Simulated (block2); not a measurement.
# DMRG/ANO-RCC-MB run of SnH2F (SMILES [F][SnH2])

Aim: the vertical doublet–quartet gap of SnH2F at DMRG/ANO-RCC-MB, from 2 runs. 

The results are computed with block2 0.5.4.

3 further runs of the same task are left out: 1 that didn't finish, 2 set aside as unsound or not needed.

## Step 1: Starting point

SnH2F has 4 atoms, charge 0, and is taken as a doublet. As SMILES, `[F][SnH2]`. Geometry: relaxed at PBE0-D4/def2-TZVP.

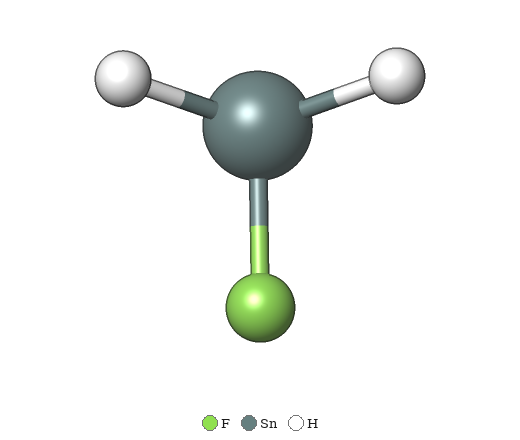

The structure, seen from a chosen angle (fluorine green, tin teal, hydrogen white).

## Step 2: A single-point energy at DMRG/ANO-RCC-MB

prepare.py

```python
from pyscf import ao2mo, cc, dft, gto, mcscf, mp, scf
from pyscf.tools import fcidump

geom = "mol.xyz"
mol = gto.M(
    atom=geom,
    basis="ano-rcc-mb",
    spin=1,
    verbose=3,
    max_memory=2000,
)
print("basis functions: %d" % (mol.nao))
mf = scf.ROHF(mol)
mf.conv_tol = 1e-10
mf.max_cycle = 200
mf.kernel()
if not mf.converged:
    mf = mf.newton().run(mf.mo_coeff, mf.mo_occ)
print(f"E(HF): {mf.e_tot:.10f}")
# MP2, CCSD and CCSD(T) with the same frozen core
ref = scf.UHF(mol).run(mf.make_rdm1(), conv_tol=1e-10)
pt = mp.MP2(ref, frozen=19).run()
mycc = cc.CCSD(ref, frozen=19)
mycc.max_cycle = 150
mycc.kernel()
print("E(MP2): %.10f" % (pt.e_tot))
if mycc.converged:
    print(f"E(CCSD): {mycc.e_tot:.10f}")
    print("E(CCSD(T)): %.10f" % (mycc.e_tot + mycc.ccsd_t()))
# a few density functionals on the same geometry and basis
ks = dft.UKS(mol, xc="revpbe").set(conv_tol=1e-9, verbose=3).run(mf.make_rdm1())
if ks.converged:
    print("E(revPBE): %.8f" % (ks.e_tot))
ks = dft.UKS(mol, xc="wb97x").set(conv_tol=1e-9, verbose=3).run(mf.make_rdm1())
if ks.converged:
    print(f"E(wB97X): {ks.e_tot:.8f}")
ks = dft.UKS(mol, xc="blyp").set(conv_tol=1e-9, verbose=3).run(mf.make_rdm1())
if ks.converged:
    print(f"E(BLYP): {ks.e_tot:.8f}")
ks = dft.UKS(mol, xc="bhandhlyp").set(conv_tol=1e-9, verbose=3).run(mf.make_rdm1())
if ks.converged:
    print("E(BHLYP): %.8f" % (ks.e_tot))
ks = dft.UKS(mol, xc="lda,vwn5").set(conv_tol=1e-9, verbose=3).run(mf.make_rdm1())
if ks.converged:
    print(f"E(SVWN5): {ks.e_tot:.8f}")
# rotate to MP2 natural orbitals
occ_no, mo = mcscf.addons.make_natural_orbitals(mp.MP2(mf.to_uhf(), frozen=19).run())
mf.mo_coeff = mo
# FCIDUMP for the DMRG program
cas = mcscf.CASCI(mf, 15, 23)
h1, ecore = cas.get_h1eff()
fcidump.from_integrals("FCIDUMP", h1, cas.get_h2eff(), 15, 23, nuc=ecore, ms=1)
# exact diagonalisation in the same space
ci = mcscf.CASCI(mf, 15, (12, 11))
ci.fix_spin_(ss=0.75)
ci.fcisolver.conv_tol = 1e-10
ci.fcisolver.max_cycle = 200
ci.kernel()
print(f"FCI energy: {ci.e_tot:.10f}")
```

dmrg.conf

```
sym c1
orbitals FCIDUMP
nelec 23
spin 1
irrep 1
schedule
0 75 1E-07 1E-04
2 150 1E-07 1E-05
4 150 1E-08 0.0
end
maxiter 10
sweep_tol 1E-07
gaopt default
mem 1g
num_thrds 1
prefix ./tmp
outputlevel 2
onepdm
```

Launch:

```sh
$ python prepare.py && block2main dmrg.conf
```

The program printed:

```text
$ python prepare.py
basis functions: 34
converged SCF energy = -5951.26924879239
E(HF): -5951.2692487924
converged SCF energy = -5951.26976318349  <S^2> = 0.75389905  2S+1 = 2.0038953
E(UMP2) = -5951.30761765455  E_corr = -0.0378544710669252
E(SCS-UMP2) = -5951.31195031463  E_corr = -0.0421871311384055
E(UCCSD) = -5951.322925830049  E_corr = -0.05316264656185569
E(MP2): -5951.3076176546
E(CCSD): -5951.3229258300
UCCSD(T) correction = -0.00213398122620967
E(CCSD(T)): -5951.3250598113
converged SCF energy = -5954.31368902464  <S^2> = 0.75064389  2S+1 = 2.0006438
E(revPBE): -5954.31368902
converged SCF energy = -5954.70479053373  <S^2> = 0.75077213  2S+1 = 2.000772
E(wB97X): -5954.70479053
converged SCF energy = -5954.70470146347  <S^2> = 0.75020131  2S+1 = 2.0002013
E(BLYP): -5954.70470146
converged SCF energy = -5954.4391687943  <S^2> = 0.7508585  2S+1 = 2.0008583
E(BHLYP): -5954.43916879
converged SCF energy = -5947.82274703265  <S^2> = 0.75028766  2S+1 = 2.0002876
E(SVWN5): -5947.82274703
E(UMP2) = -5951.30720463571  E_corr = -0.0379558433131387
E(SCS-UMP2) = -5951.31148691794  E_corr = -0.0422381255492554
CASCI E = -5951.32547269706  E(CI) = -132.077160699308  S^2 = 0.7500000
FCI energy: -5951.3254726971

$ block2main dmrg.conf

********************************** INPUT START **********************************
sym                                                             c1
orbitals                                                   FCIDUMP
nelec                                                           23
spin                                                             1
irrep                                                            1
maxiter                                                         10
sweep_tol                                                    1E-07
gaopt                                                      default
mem                                                             1g
num_thrds                                                        1
[... 19 lines left out ...]
integral sym error =            0
[... 42 lines left out ...]
 --> Site =    9-  10 .. Mmps =   75 Ndav =   3 E =  -5951.2618329613 Error = 3.48e-08 FLOPS = 1.21e+09 Tdav = 0.04 T = 0.10
[... 18 lines left out ...]
 <-- Site =    8-   9 .. Mmps =   75 Ndav =   3 E =  -5951.2621215486 Error = 1.61e-08 FLOPS = 1.85e+09 Tdav = 0.11 T = 0.18
[... 18 lines left out ...]
 --> Site =    1-   2 .. Mmps =    9 Ndav =   1 E =  -5951.3249843914 Error = 0.00e+00 FLOPS = 7.26e+08 Tdav = 0.00 T = 0.01
[... 9 lines left out ...]
 --> Site =   11-  12 .. Mmps =  101 Ndav =   1 E =  -5951.3254685437 Error = 1.85e-14 FLOPS = 1.00e+09 Tdav = 0.01 T = 0.07
[... 18 lines left out ...]
 <-- Site =    6-   7 .. Mmps =  150 Ndav =   3 E =  -5951.3254708004 Error = 1.06e-06 FLOPS = 2.78e+09 Tdav = 1.32 T = 1.99
[... 18 lines left out ...]
 --> Site =    3-   4 .. Mmps =  106 Ndav =   3 E =  -5951.3254676062 Error = 3.70e-15 FLOPS = 1.97e+09 Tdav = 0.10 T = 0.15
[... 9 lines left out ...]
 --> Site =   13-  14 .. Mmps =    4 Ndav =   1 E =  -5951.3254698017 Error = 1.28e-16 FLOPS = 5.86e+07 Tdav = 0.00 T = 0.01
[... 18 lines left out ...]
 <-- Site =    4-   5 .. Mmps =  150 Ndav =   2 E =  -5951.3254686898 Error = 4.36e-08 FLOPS = 2.48e+09 Tdav = 0.21 T = 0.32
[... 55 lines left out ...]
 --> Site =    3-   4 .. Nterms =           23 Error =  0.000000000000/ 0.000000000000 FLOPS = 1.74e+09 Tmult = 0.00 T = 0.01
[... 4 lines left out ...]
 --> Site =    8-   9 .. Nterms =           13 Error =  0.000000002812/ 0.000000000000 FLOPS = 2.68e+09 Tmult = 0.01 T = 0.02
 --> Site =    9-  10 .. Nterms =           11 Error =  0.000000000001/ 0.000000000000 FLOPS = 2.08e+09 Tmult = 0.00 T = 0.02
 --> Site =   10-  11 .. Nterms =            9 Error =  0.000000000000/ 0.000000000000 FLOPS = 1.88e+09 Tmult = 0.00 T = 0.02
 --> Site =   11-  12 .. Nterms =            7 Error =  0.000000000000/ 0.000000000000 FLOPS = 1.11e+09 Tmult = 0.00 T = 0.02
 --> Site =   12-  13 .. Nterms =            5 Error =  0.000000000000/ 0.000000000000 FLOPS = 4.61e+08 Tmult = 0.00 T = 0.01
 --> Site =   13-  14 .. Nterms =            4 Error =  0.000000000000/ 0.000000000000 FLOPS = 1.64e+08 Tmult = 0.00 T = 0.01
[... 7 lines left out ...]
NPDM Sorting | Nsites =    15 | Nmaxops =  2 | DotSite = 2 | SymbolFree = T | Compressed = T | LowMem = F | Mem = 1.76 KB
 Site =     0 ..  T = 0.000
 Site =     1 ..  T = 0.000
 Site =     2 ..  T = 0.000
 Site =     3 ..  T = 0.000
 Site =     4 ..  T = 0.000
 Site =     5 ..  T = 0.000
 Site =     6 ..  T = 0.000
 Site =     7 ..  T = 0.000
 Site =     8 ..  T = 0.000
 Site =     9 ..  T = 0.000
 Site =    10 ..  T = 0.000
 Site =    11 ..  T = 0.000
 Site =    12 ..  T = 0.000
 Site =    13 ..  T = 0.000
Ttotal =      0.001

DMRG OCC =   2.000 2.000 2.000 2.000 2.000 1.999 1.996 1.989 1.977 1.964 1.963 1.010 0.037 0.033 0.033
```

It took 3.1 min on 1 thread of Arm Neoverse N1, shared host; peak memory 0.27 GiB.

## Step 3: The quartet: the energy at DMRG/ANO-RCC-MB

make_fcidump.py

```python
from pyscf import ao2mo, cc, dft, gto, mcscf, mp, scf
from pyscf.tools import fcidump

geom = """
F     -1.552600    -0.190000     0.640700
Sn     0.028300    -0.242200    -0.468300
H      1.184100    -1.054400     0.524100
H      0.395700     1.426200    -0.716700
"""
mol = gto.M(
    atom=geom,
    basis="ano-rcc-mb",
    charge=0,
    spin=3,
    verbose=3,
)
print("nao                     : %d" % (mol.nao))
mf = scf.ROHF(mol)
mf.conv_tol = 1e-10
mf.max_cycle = 200
mf.kernel()
if not mf.converged:
    mf = mf.newton().run(mf.mo_coeff, mf.mo_occ)
print(f"E(HF)                   : {mf.e_tot:.10f}")
ref = scf.UHF(mol).run(mf.make_rdm1(), conv_tol=1e-10)
pt = mp.MP2(ref, frozen=19).run()
mycc = cc.CCSD(ref, frozen=19)
mycc.max_cycle = 150
mycc.kernel()
print("E(MP2)                  : %.10f" % (pt.e_tot))
if mycc.converged:
    print("CCSD total energy       : %.10f" % (mycc.e_tot))
    print(f"E(CCSD(T))              : {mycc.e_tot + mycc.ccsd_t():.10f}")
ks = dft.UKS(mol, xc="revpbe").set(conv_tol=1e-9, verbose=3).run(mf.make_rdm1())
if ks.converged:
    print(f"E(revPBE)               : {ks.e_tot:.8f}")
ks = dft.UKS(mol, xc="wb97x").set(conv_tol=1e-9, verbose=3).run(mf.make_rdm1())
if ks.converged:
    print(f"E(wB97X)                : {ks.e_tot:.8f}")
ks = dft.UKS(mol, xc="blyp").set(conv_tol=1e-9, verbose=3).run(mf.make_rdm1())
if ks.converged:
    print(f"E(BLYP)                 : {ks.e_tot:.8f}")
ks = dft.UKS(mol, xc="bhandhlyp").set(conv_tol=1e-9, verbose=3).run(mf.make_rdm1())
if ks.converged:
    print(f"E(BHLYP)                : {ks.e_tot:.8f}")
ks = dft.UKS(mol, xc="lda,vwn5").set(conv_tol=1e-9, verbose=3).run(mf.make_rdm1())
if ks.converged:
    print("E(SVWN5)                : %.8f" % (ks.e_tot))
occ_no, mo = mcscf.addons.make_natural_orbitals(mp.MP2(mf.to_uhf(), frozen=19).run())
mf.mo_coeff = mo
cas = mcscf.CASCI(mf, 15, 23)
h1, ecore = cas.get_h1eff()
fcidump.from_integrals("FCIDUMP", h1, cas.get_h2eff(), 15, 23, nuc=ecore, ms=3)
ci = mcscf.CASCI(mf, 15, (13, 10))
ci.fix_spin_(ss=3.75)
ci.fcisolver.conv_tol = 1e-10
ci.fcisolver.max_cycle = 200
ci.kernel()
print(f"FCI energy              : {ci.e_tot:.10f}")
```

input.conf

```
sym c1
orbitals FCIDUMP
nelec 23
spin 3
irrep 1
occ 2 2 2 2 2 2 2 2 2 2 1 1 1 0 0
cbias 0.2
schedule
0 112 1E-07 1E-04
3 150 1E-07 1E-05
6 150 1E-08 0.0
end
maxiter 12
sweep_tol 1E-06
gaopt default
mem 2g
num_thrds 1
prefix ./tmp
outputlevel 2
onepdm
```

Launch:

```sh
$ python make_fcidump.py && block2main input.conf
```

The program printed:

```text
$ python make_fcidump.py
nao                     : 34
SCF not converged.
SCF energy = -5951.02975707566
converged SCF energy = -5951.04911616506
E(HF)                   : -5951.0491161651
converged SCF energy = -5951.05106872314  <S^2> = 3.7656103  2S+1 = 4.0077975
E(UMP2) = -5951.07311801166  E_corr = -0.0220492885226068
E(SCS-UMP2) = -5951.07658678963  E_corr = -0.025518066486161
E(UCCSD) = -5951.088792138177  E_corr = -0.03772341503611973
E(MP2)                  : -5951.0731180117
CCSD total energy       : -5951.0887921382
UCCSD(T) correction = -0.000382589318165654
E(CCSD(T))              : -5951.0891747275

WARN: HOMO -0.105494580243288 >= LUMO -0.313838155630722

WARN: HOMO 0.0726609610502637 >= LUMO -0.0180375818773882

WARN: HOMO -0.0304461177427101 >= LUMO -0.151516928956945

WARN: HOMO -0.0377724722384338 >= LUMO -0.166085099369467

WARN: HOMO -0.0655455897163704 >= LUMO -0.2805720614707

WARN: HOMO -0.07617137225667 >= LUMO -0.29484066130171

WARN: HOMO -0.0759083394473524 >= LUMO -0.30171213196354

WARN: HOMO -0.077759942556594 >= LUMO -0.310804663269351

WARN: HOMO -0.0788318729923792 >= LUMO -0.316930652694711

WARN: HOMO -0.0791995349883161 >= LUMO -0.316992340835918

WARN: HOMO -0.0798914554003975 >= LUMO -0.317793376154416

WARN: HOMO -0.0806521809193268 >= LUMO -0.318958223723471

WARN: HOMO -0.0806262803190957 >= LUMO -0.31883624448464

WARN: HOMO -0.080607444218863 >= LUMO -0.31883495576583

WARN: HOMO -0.080614330068384 >= LUMO -0.318847116317048

WARN: HOMO -0.0806130253916361 >= LUMO -0.318845422857531

WARN: HOMO -0.0806145184004068 >= LUMO -0.318848083611337

converged SCF energy = -5954.08068863255  <S^2> = 3.7502337  2S+1 = 4.0001168
E(revPBE)               : -5954.08068863

WARN: HOMO -0.204653627501345 >= LUMO -0.256801832658427

WARN: HOMO -0.199969065385764 >= LUMO -0.246483925092499

WARN: HOMO -0.191266178659481 >= LUMO -0.223044409657609

[... 8 lines left out ...]
WARN: HOMO -0.187662439747085 >= LUMO -0.226328948086185
[... 28 lines left out ...]
WARN: HOMO -0.0706554287640126 >= LUMO -0.312925045411434
[... 28 lines left out ...]
WARN: HOMO -0.150776400666172 >= LUMO -0.24492918889748
[... 28 lines left out ...]
WARN: HOMO -0.0800176177999391 >= LUMO -0.317946509037696
[... 95 lines left out ...]
 --> Site =    1-   2 .. Mmps =   10 Ndav =  27 E =  -5949.4680140100 Error = 0.00e+00 FLOPS = 6.98e+08 Tdav = 0.03 T = 0.04
[... 22 lines left out ...]
 <-- Site =   12-  13 .. Mmps =    9 Ndav =   1 E =  -5951.0753771894 Error = 0.00e+00 FLOPS = 5.94e+08 Tdav = 0.00 T = 0.01
[... 22 lines left out ...]
 --> Site =    1-   2 .. Mmps =   10 Ndav =   1 E =  -5951.0896377820 Error = 0.00e+00 FLOPS = 9.17e+08 Tdav = 0.00 T = 0.02
[... 22 lines left out ...]
 <-- Site =   12-  13 .. Mmps =    7 Ndav =   1 E =  -5951.0896363906 Error = 0.00e+00 FLOPS = 6.75e+08 Tdav = 0.00 T = 0.01
[... 22 lines left out ...]
 --> Site =    1-   2 .. Mmps =   10 Ndav =   1 E =  -5951.0896439368 Error = 0.00e+00 FLOPS = 1.01e+09 Tdav = 0.00 T = 0.02
[... 22 lines left out ...]
 <-- Site =   12-  13 .. Mmps =    9 Ndav =   1 E =  -5951.0896437906 Error = 0.00e+00 FLOPS = 6.99e+08 Tdav = 0.00 T = 0.02
[... 22 lines left out ...]
 --> Site =    1-   2 .. Mmps =   10 Ndav =   1 E =  -5951.0896445486 Error = 0.00e+00 FLOPS = 8.27e+08 Tdav = 0.00 T = 0.02
[... 21 lines left out ...]
DMRG Energy = -5951.089645900301548
[... 46 lines left out ...]
 <-- Site =    5-   6 .. Nterms =           19 Error =  0.000000019725/ 0.000000000000 FLOPS = 2.68e+09 Tmult = 0.01 T = 0.04
 <-- Site =    4-   5 .. Nterms =           21 Error =  0.000000232953/ 0.000000000000 FLOPS = 2.52e+09 Tmult = 0.01 T = 0.04
 <-- Site =    3-   4 .. Nterms =           23 Error =  0.000000003166/ 0.000000000000 FLOPS = 1.85e+09 Tmult = 0.00 T = 0.03
 <-- Site =    2-   3 .. Nterms =           25 Error =  0.000000000000/ 0.000000000000 FLOPS = 1.26e+09 Tmult = 0.00 T = 0.03
 <-- Site =    1-   2 .. Nterms =           27 Error =  0.000000000000/ 0.000000000000 FLOPS = 1.02e+09 Tmult = 0.00 T = 0.03
 <-- Site =    0-   1 .. Nterms =           29 Error =  0.000000000000/ 0.000000000000 FLOPS = 9.50e+08 Tmult = 0.00 T = 0.03
[... 7 lines left out ...]
NPDM Sorting | Nsites =    15 | Nmaxops =  2 | DotSite = 2 | SymbolFree = T | Compressed = T | LowMem = F | Mem = 1.76 KB
 Site =     0 ..  T = 0.000
 Site =     1 ..  T = 0.000
 Site =     2 ..  T = 0.000
 Site =     3 ..  T = 0.000
 Site =     4 ..  T = 0.000
 Site =     5 ..  T = 0.000
 Site =     6 ..  T = 0.000
 Site =     7 ..  T = 0.000
 Site =     8 ..  T = 0.000
 Site =     9 ..  T = 0.000
 Site =    10 ..  T = 0.000
 Site =    11 ..  T = 0.000
 Site =    12 ..  T = 0.000
 Site =    13 ..  T = 0.000
Ttotal =      0.001

DMRG OCC =   2.000 2.000 2.000 2.000 1.999 2.000 1.997 1.995 1.964 1.939 1.025 1.005 1.000 0.042 0.036
```

It took 2.9 min on 1 thread of Arm Neoverse N1, shared host; peak memory 0.25 GiB.

## Step 4: Results

Level: DMRG/ANO-RCC-MB, 19 core orbitals frozen.

| quantity | value |
| --- | --- |
| run 1, DMRG/ANO-RCC-MB: total energy | -5951.32547 Eh |
| quartet: total energy | -5951.08965 Eh |
| vertical energy of the quartet above the doublet | 6.417 eV |

At this shape the quartet lies 6.42 eV (619 kJ/mol) above the doublet. In a minimal basis such a difference can be off by several eV, whatever the method. The basis (run 1, DMRG/ANO-RCC-MB) was made for a relativistic Hamiltonian, but the run is non-relativistic. The basis (quartet) was made for a relativistic Hamiltonian, but the run is non-relativistic.
